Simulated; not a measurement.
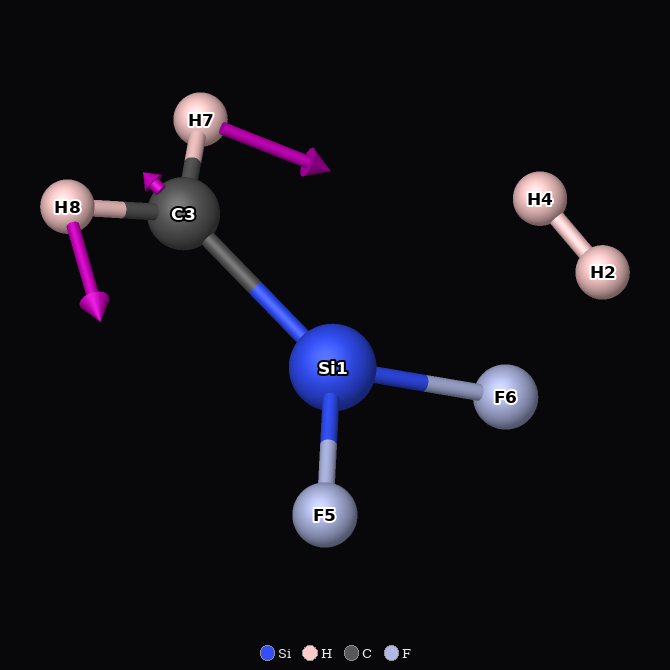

The arrows show one normal mode. Harmonic vibrations computed with RKS PBE0-D4/def2-TZVP at a stationary point of the same level.

**What kind of motion is it?**

Mostly angle bending.

**Estimate its harmonic wavenumber.**

1350 cm⁻¹; it is mode 15 of 18 counted from the lowest.

Run time: the PBE0-D4/def2-TZVP vibrational analysis behind this (8 atoms in its input) took 37 s of wall time on 2 threads of AMD EPYC 9R45. The host was shared, and the program was a development build.
